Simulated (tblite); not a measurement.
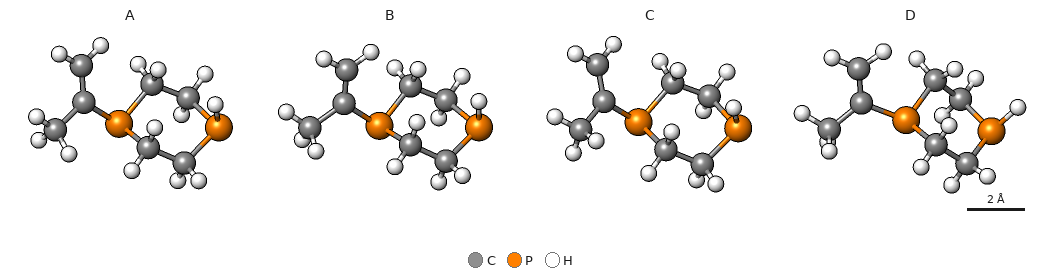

4 geometries from one relaxation of C$_{7}$H$_{14}$P$_{2}$, in shuffled order. A ball-and-stick model, seen at a tilt.

Computed with GFN2-xTB geometry optimisation, gas phase in tblite 0.8.0. 

Order the frames from highest to lowest energy.

D, B, A, C. They are steps 0, 51, 149, 194, at +169.1 kJ/mol, +6.42 kJ/mol, +1.96 kJ/mol relative to the last. An H atom moves most after the best rigid fit: 1.30 Å. By element the largest moves are H 1.30 Å, C 0.83 Å, P 0.65 Å. Some distances before and after: P–P 3.152 → 3.566 Å, H–P 1.451 → 1.404 Å, C–H 1.124 → 1.088 Å, C–P 1.823 → 1.858 Å. Among the angles between lasting bonds that change: C–P–H 112.6° → 95.0°, C–P–C 114.7° → 98.2°, C–P–C 114.7° → 99.6°. Groups turn about C–P by about 45°. Over 194 geometry steps the energy falls by 169.1 kJ/mol.

Time and hardware: the GFN2-xTB geometry optimisation behind this (23 atoms in its input) took 1.9 s (wall time) on one thread of Intel Xeon Platinum 8488C, with a peak memory of 0.18 GiB. The host was shared with other jobs, which can slow a run.
